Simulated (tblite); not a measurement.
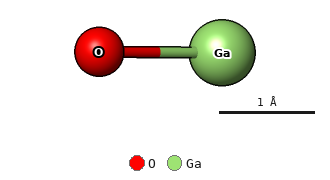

Fig. 1: The input geometry (ball-and-stick view, seen at a tilt). Sticks mark near contacts. Bond lengths as drawn: Ga–O 1.55 Å.

## Geometry relaxation, with input and output: GaO

The run: geometry relaxation of GaO, multiplicity 2, SMILES [O]=[Ga]. Method and program: GFN2-xTB geometry optimisation, gas phase (tblite 0.8.0).

### Input file
```
{"job": {"kind": "relax", "xc": "GFN2-xTB", "basis": "xTB"}, "charge": 0, "multiplicity": 2}
O      0.776000    -0.003100    -0.002600
Ga    -0.773300     0.004300    -0.011500
```

The first line tells a small driver script what to run in tblite; the rest is the geometry in Å.

Hardware: 1 CPU thread, shared host.

Run as:
```bash
OMP_NUM_THREADS=1 python <driver script> task.json out
```

### Output
```
step      E/eV     max force
  0    -142.45129    3.428
  1    -142.59898    0.026
  2    -142.59899    0.008
```

### Trajectory as extended XYZ (Å, eV, eV/Å), 3 frames, from step=0 to step=2
```
2
Properties=species:S:1:pos:R:3:forces:R:3 step=0 energy=-142.45129
O     0.7760   -0.0031   -0.0026    3.4280  -0.0160   0.0200
Ga   -0.7733    0.0043   -0.0115   -3.4280   0.0160  -0.0200
2
Properties=species:S:1:pos:R:3:forces:R:3 step=1 energy=-142.59898
O     0.8250   -0.0033   -0.0024   -0.0260   0.0000   0.0000
Ga   -0.8223    0.0046   -0.0118    0.0260   0.0000   0.0000
2
Properties=species:S:1:pos:R:3:forces:R:3 step=2 energy=-142.59899
O     0.8247   -0.0033   -0.0024   -0.0080   0.0000   0.0000
Ga   -0.8219    0.0046   -0.0118    0.0080   0.0000   0.0000
```

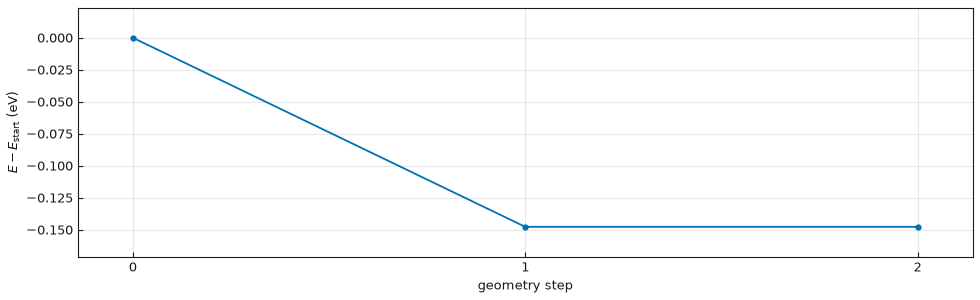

Fig. 2: Progress of the relaxation, step by step (steps are counted from 0).

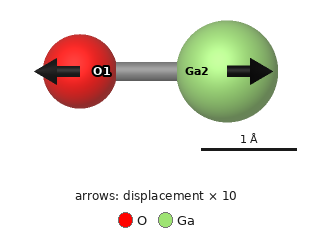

Fig. 3: The starting structure with the displacements as black arrows, magnified 10 times (ball-and-stick view, seen on its broad side). The two geometries are laid on each other by the best rigid fit. The energy falls by 0.148 eV in 2 geometry steps. The largest force component goes from 3.4 to 0.008 eV/Å. The largest moves after the best rigid fit, 0.049 Å, are those of O1 and Ga2. Largest moves by element: O 0.049 Å, Ga 0.049 Å. Among the contacts that change: O1–Ga2 1.549 → 1.647 Å. (Atoms are counted from 1 in the order of the input.)

### Results in brief

```csv
quantity,value
outcome,converged
total energy,−142.5990 eV
peak memory,0.18 GiB
```
